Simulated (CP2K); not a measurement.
# BGeH3Cl2 (SMILES Cl[B](Cl)[GeH3]): PBE/DZVP-MOLOPT-SR-GTH (core potential)

Aim: the vertical singlet–triplet gap of BGeH3Cl2 at PBE/DZVP-MOLOPT-SR-GTH (core potential), from 2 runs. 

The results are computed with CP2K 2026.2.

1 further run of the same task is left out (set aside as unsound or not needed).

### Step 1. The structure to begin with

BGeH3Cl2 has 7 atoms, charge 0, and is taken as a singlet. SMILES: `Cl[B](Cl)[GeH3]`. The coordinates come from a PBE0-D4/def2-TZVP relaxation.

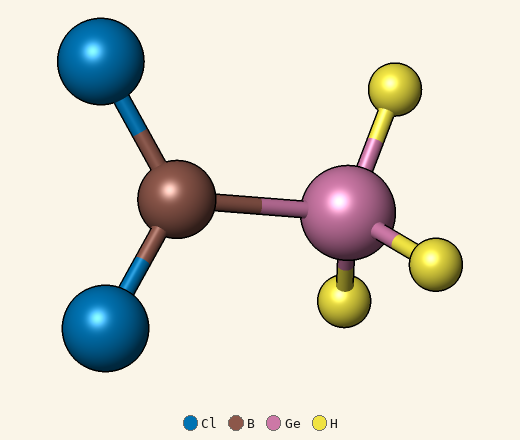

Viewed from a chosen angle; chlorine blue, boron brown, germanium pink, hydrogen yellow.

### Step 2. The energy at PBE/DZVP-MOLOPT-SR-GTH (core potential)

molecule.xyz

```xyz
7

Cl     1.749500    -1.428200     1.208700
B      0.206400    -1.021900     0.511500
Cl    -1.082400    -2.191800     0.604700
Ge    -0.123100     0.798500    -0.412200
H     -0.556200     0.560600    -1.868300
H     -1.266100     1.534300     0.306700
H      1.133300     1.680500    -0.396700
```

mol.inp

```
&GLOBAL
   PROJECT mol
   RUN_TYPE ENERGY
   PRINT_LEVEL MEDIUM
&END GLOBAL

&FORCE_EVAL
   METHOD QS
   &DFT
      BASIS_SET_FILE_NAME BASIS_MOLOPT
      POTENTIAL_FILE_NAME GTH_POTENTIALS
      CHARGE 0
      MULTIPLICITY 1
      &QS
         METHOD GPW
         EPS_DEFAULT 1.0E-10
      &END QS
      &MGRID
         CUTOFF 400
         REL_CUTOFF 50
         NGRIDS 4
      &END MGRID
      &POISSON
         PERIODIC NONE
         POISSON_SOLVER MULTIPOLE
      &END POISSON
      &SCF
         SCF_GUESS ATOMIC
         EPS_SCF 1.0E-06
         MAX_SCF 30
         &OT ON
            MINIMIZER DIIS
            PRECONDITIONER FULL_SINGLE_INVERSE
         &END OT
         &OUTER_SCF
            EPS_SCF 1.0E-06
            MAX_SCF 5
         &END OUTER_SCF
      &END SCF
      # exchange and correlation
      &XC
         &XC_FUNCTIONAL PBE
         &END XC_FUNCTIONAL
      &END XC
      # extra output
      &PRINT
         &MOMENTS
            PERIODIC F
            REFERENCE COM
            MAX_MOMENT 1
         &END MOMENTS
         &MO_CUBES
            NLUMO 3
            NHOMO -1
            WRITE_CUBE F
         &END MO_CUBES
         &HIRSHFELD OFF
         &END HIRSHFELD
      &END PRINT
   &END DFT
   &SUBSYS
      # box in angstrom
      &CELL
         ABC [angstrom] 10 10.9 10.1
         PERIODIC NONE
      &END CELL
      &TOPOLOGY
         COORD_FILE_NAME molecule.xyz
         COORD_FILE_FORMAT XYZ
         &CENTER_COORDINATES
         &END CENTER_COORDINATES
      &END TOPOLOGY
      &KIND Cl
         BASIS_SET DZVP-MOLOPT-SR-GTH-q7
         POTENTIAL GTH-PBE-q7
      &END KIND
      &KIND B
         BASIS_SET DZVP-MOLOPT-SR-GTH-q3
         POTENTIAL GTH-PBE-q3
      &END KIND
      &KIND Ge
         BASIS_SET DZVP-MOLOPT-SR-GTH-q4
         POTENTIAL GTH-PBE-q4
      &END KIND
      &KIND H
         BASIS_SET DZVP-MOLOPT-SR-GTH-q1
         POTENTIAL GTH-PBE-q1
      &END KIND
   &END SUBSYS
&END FORCE_EVAL
```

The run is started by

```sh
OMP_NUM_THREADS=1 cp2k.psmp mol.inp > mol.out
```

Log:

```text
CP2K| version string:                                       CP2K version 2026.2
[...]
 GLOBAL| Method name                                                        CP2K
[...]
 GLOBAL| Run type                                                         ENERGY
[...]
 DFT| Spin restricted Kohn-Sham (RKS) calculation                            RKS
 DFT| Multiplicity                                                             1
[...]
 DFT| Charge                                                                   0
[...]
 FUNCTIONAL| PBE:
 QS| Method:                                                                 GPW
[...]
 QS| Density cutoff [a.u.]:                                                200.0
[...]
 QS| Relative density cutoff [a.u.]:                                        25.0
[...]
                             - Atoms:                                          7
[...]
                             - Spherical basis functions:                     67
[...]
 Number of electrons:                                                         24
[...]
     1 OT DIIS     0.80E-01    1.4     0.14958782       -37.1952656210 -3.72E+01
[...]
    28 OT DIIS     0.80E-01    1.6     0.00000086       -38.4950331385 -9.84E-11
  *** SCF run converged in    28 steps ***
[...]
  Overlap energy of the core charge distribution:               0.00000217230612
  Self energy of the core charge distribution:                -86.07676065574256
  Core Hamiltonian energy:                                     20.93353209412869
  Hartree energy:                                              35.71464723707260
  Exchange-correlation energy:                                 -9.06645398629768
  Total energy:                                               -38.49503313853282
[...]
                     Mulliken Population Analysis
 #  Atom  Element  Kind  Atomic population                           Net charge
       1     Cl       1          7.016979                             -0.016979
       2     B        2          3.053001                             -0.053001
       3     Cl       1          7.021440                             -0.021440
       4     Ge       3          4.148069                             -0.148069
       5     H        4          0.919258                              0.080742
       6     H        4          0.919511                              0.080489
       7     H        4          0.921742                              0.078258
 # Total charge                             24.000000                  0.000000
[...]
  Dipole moment [Debye]
    X= -0.6157673E-01 Y=  0.4253213E+00 Z= -0.2196734E+00  Total=      0.4826451
[...]
 HOMO - LUMO gap [eV] :    4.050312
 ENERGY| Total FORCE_EVAL ( QS ) energy [hartree]            -38.495033138532818
[...]
```

It took 44 s on 1 thread of Arm Neoverse V1, shared host; peak memory 0.85 GiB.

### Step 3. The triplet

run.inp

```
&GLOBAL
    PROJECT_NAME run
    RUN_TYPE ENERGY
    PRINT_LEVEL MEDIUM
&END GLOBAL
&FORCE_EVAL
    METHOD QS
    &DFT
        BASIS_SET_FILE_NAME BASIS_MOLOPT
        POTENTIAL_FILE_NAME GTH_POTENTIALS
        CHARGE 0
        MULTIPLICITY 3
        UKS T
        &QS
            METHOD GPW
            EPS_DEFAULT 1.0E-10
        &END QS
        ! real-space grids
        &MGRID
            CUTOFF 400
            REL_CUTOFF 50
            NGRIDS 4
        &END MGRID
        ! isolated system
        &POISSON
            PERIODIC NONE
            POISSON_SOLVER MULTIPOLE
        &END POISSON
        ! self-consistent field
        &SCF
            SCF_GUESS ATOMIC
            EPS_SCF 1.0E-05
            MAX_SCF 40
            &OT ON
                MINIMIZER DIIS
                PRECONDITIONER FULL_ALL
            &END OT
            &OUTER_SCF
                EPS_SCF 1.0E-05
                MAX_SCF 2
            &END OUTER_SCF
        &END SCF
        &XC
            &XC_FUNCTIONAL PBE
            &END XC_FUNCTIONAL
        &END XC
        &PRINT
            &MOMENTS
                PERIODIC F
                REFERENCE COM
                MAX_MOMENT 1
            &END MOMENTS
            &MO_CUBES
                NLUMO 2
                NHOMO -1
                WRITE_CUBE F
            &END MO_CUBES
            &HIRSHFELD OFF
            &END HIRSHFELD
        &END PRINT
    &END DFT
    &SUBSYS
        &CELL
            ABC [angstrom] 10 10.9 10.1
            PERIODIC NONE
        &END CELL
        &COORD
            SCALED T
            Cl   0.65078000   0.39242661   0.65232673
            B    0.49647000   0.42970183   0.58329703
            Cl   0.36759000   0.32237156   0.59252475
            Ge   0.46352000   0.59671101   0.49184158
            H    0.42021000   0.57488532   0.34767327
            H    0.34922000   0.66421560   0.56301980
            H    0.58916000   0.67762844   0.49337624
        &END COORD
        &KIND Cl
            BASIS_SET DZVP-MOLOPT-SR-GTH-q7
            POTENTIAL GTH-PBE-q7
        &END KIND
        &KIND B
            BASIS_SET DZVP-MOLOPT-SR-GTH-q3
            POTENTIAL GTH-PBE-q3
        &END KIND
        &KIND Ge
            BASIS_SET DZVP-MOLOPT-SR-GTH-q4
            POTENTIAL GTH-PBE-q4
        &END KIND
        &KIND H
            BASIS_SET DZVP-MOLOPT-SR-GTH-q1
            POTENTIAL GTH-PBE-q1
        &END KIND
    &END SUBSYS
&END FORCE_EVAL
```

The run is started by

```sh
OMP_NUM_THREADS=1 cp2k.psmp -i run.inp -o run.out
```

Log:

```text
CP2K| version string:                                       CP2K version 2026.2
[...]
 GLOBAL| Method name                                                        CP2K
[...]
 GLOBAL| Run type                                                         ENERGY
[...]
 DFT| Spin unrestricted (spin-polarized) Kohn-Sham calculation               UKS
 DFT| Multiplicity                                                             3
[...]
 DFT| Charge                                                                   0
[...]
 FUNCTIONAL| PBE:
 QS| Method:                                                                 GPW
[...]
 QS| Density cutoff [a.u.]:                                                200.0
[...]
 QS| Relative density cutoff [a.u.]:                                        25.0
[...]
                             - Atoms:                                          7
[...]
                             - Spherical basis functions:                     67
[...]
 Number of electrons:                                                         13
[...]
     1 OT DIIS     0.15E+00    2.4     0.10137645       -36.7678777249 -3.68E+01
[...]
    27 OT DIIS     0.15E+00    2.6     0.00000850       -38.3600253358 -4.95E-08
  *** SCF run converged in    27 steps ***
[...]
  Overlap energy of the core charge distribution:               0.00000217230675
  Self energy of the core charge distribution:                -86.07676065574256
  Core Hamiltonian energy:                                     21.04387874765495
  Hartree energy:                                              35.74367088053224
  Exchange-correlation energy:                                 -9.07081648057459
  Total energy:                                               -38.36002533582321
[...]
                     Mulliken Population Analysis
 #  Atom  Element  Kind  Atomic population (alpha,beta) Net charge  Spin moment
       1     Cl       1         3.643831     3.373554    -0.017386     0.270277
       2     B        2         2.143710     1.094810    -0.238520     1.048900
       3     Cl       1         3.639938     3.385468    -0.025406     0.254470
       4     Ge       3         2.134096     1.831465     0.034439     0.302631
       5     H        4         0.486085     0.432148     0.081767     0.053937
       6     H        4         0.486741     0.432227     0.081032     0.054514
       7     H        4         0.465598     0.450328     0.084074     0.015271
 # Total charge and spin       13.000000    11.000000    -0.000000     2.000000
[...]
  Dipole moment [Debye]
    X= -0.2815027E+00 Y=  0.1971273E+01 Z= -0.9878393E+00  Total=      2.2228329
[...]
 HOMO - LUMO gap [eV] :    0.839330
 ENERGY| Total FORCE_EVAL ( QS ) energy [hartree]            -38.360025335823210
[...]
```

Wall time 74 s (1 thread of Arm Neoverse V1, shared host); peak memory 1.1 GiB.

### Step 4. Results

At PBE/DZVP-MOLOPT-SR-GTH (core potential):

| quantity | value |
| --- | --- |
| singlet: total energy | -38.49503 Eh |
| singlet: dipole moment | 0.48 D |
| singlet: HOMO energy | -6.80 eV |
| singlet: LUMO energy | -2.75 eV |
| singlet: HOMO–LUMO gap | 4.05 eV |
| triplet: total energy | -38.36003 Eh |
| triplet: dipole moment | 2.22 D |
| triplet: HOMO energy (highest over α and β) | -3.09 eV |
| triplet: ⟨S²⟩ | 2.005 |
| vertical energy of the triplet above the singlet | 3.674 eV |

In words: At this shape the triplet lies 3.67 eV (85 kcal/mol) above the singlet.
